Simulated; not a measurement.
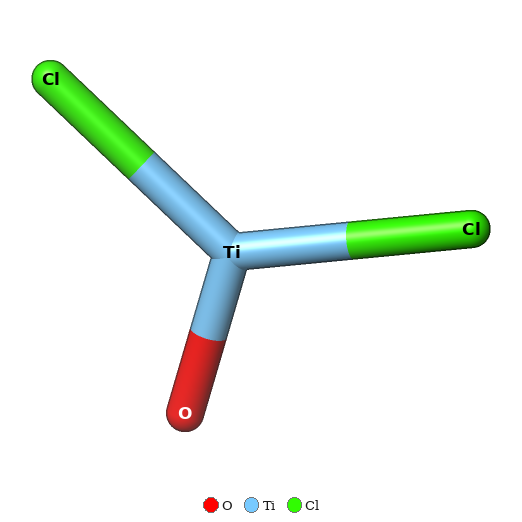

Starting geometry of the run.

The calculation was set up as follows.

```yaml
crystal:
  periodic: [false, false, false]
  atoms:
    - {symbol: O, position_ang: [0.350595, 1.058056, 1.239880]}
    - {symbol: Ti, position_ang: [0.018582, 0.054934, 0.063702]}
    - {symbol: Cl, position_ang: [1.131105, -1.864213, 0.092126]}
    - {symbol: Cl, position_ang: [-1.500282, 0.751223, -1.395707]}
basis:
  gaussian: {orbitals: def2-SVP}
hamiltonian: {xc: {name: BLYP}, dispersion: d3bj}
md: {timestep: 1 fs, n_steps: 50, ensemble: nve, temperature: 1000, initial_velocities: maxwell_boltzmann, seed: 649}
```

Command:

```sh
dft run in.yaml --threads 4 --pin off --events-out ev --progress --plain --max-ram 10444MiB
```

Result (its end):

```
mean field -50200.62714248 eV, -1844.8390202790 hartree, gradient 1.9e-5 eV, S^2 0.000000; 1 other end points of the search recorded, 0 dependent functions left out
the calculation of the forces begins
reference -50200.62754690 eV, -1844.8390351412 hartree; 32, 32 occupied and 49, 49 virtual orbitals, 913 factors
md step    50: t =    50.00 fs  T =   630.3 K  F+E_penalty+E_count = -50200.87905642 eV  E_kin = 0.162953 eV  conserved = -50200.71610343 eV  (31 SCF iters)
Total energy: -50200.87946084 eV, -1844.8482928078 hartree
Atom 0 at     0.400740     0.988536     1.127825 Å, force    -0.076873     0.008566    -0.022737 eV/Å
Atom 1 at    -0.044775    -0.062185     0.005334 Å, force    -0.270121     0.580422    -0.095286 eV/Å
Atom 2 at     1.276293    -1.872300     0.230595 Å, force    -0.214336    -0.012185    -0.256919 eV/Å
Atom 3 at    -1.582552     0.948827    -1.404793 Å, force     0.561330    -0.576803     0.374943 eV/Å
Dipole moment:    -0.105436    -0.237147    -0.067559 e Å
```

Self-consistency was reached.

Run time: the run behind this (4 atoms in its input) took 20 s on 4 threads of AMD EPYC 9R45. The host was shared, so the time is rough. The program was a development build.
